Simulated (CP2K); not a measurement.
# Chlorodifluoromethane: bond lengths and angles

Chlorodifluoromethane (CHClF₂), its geometry optimised with PBE in CP2K. Hydrogen atoms carry no label.

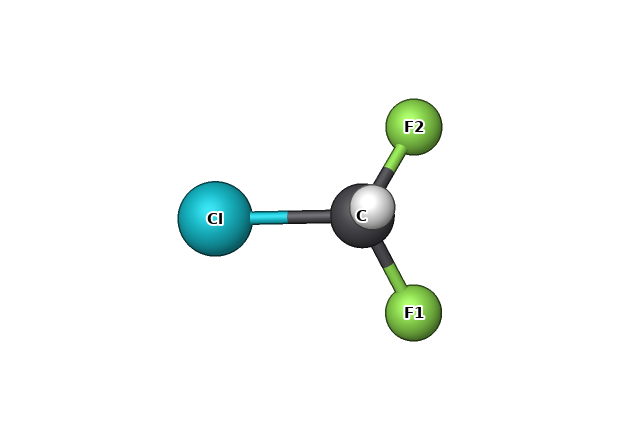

The atoms other than hydrogen don't lie in one plane. Among the bonds without hydrogen the shortest is an F–C bond with 1.362 Å, the longest a C–Cl bond with 1.779 Å.

| bond | length (Å) |
| --- | --- |
| F1–C | 1.362 |
| C–F2 | 1.363 |
| C–Cl | 1.779 |

```
  angle  degrees
F1–C–F2    107.4
F1–C–Cl    109.8
F2–C–Cl    109.9
```

Run time: 66 s on 2 threads of Arm Neoverse V1, shared host (CP2K, relaxation, PBE, CHClF2, 5 atoms, basis TZV2P-MOLOPT).
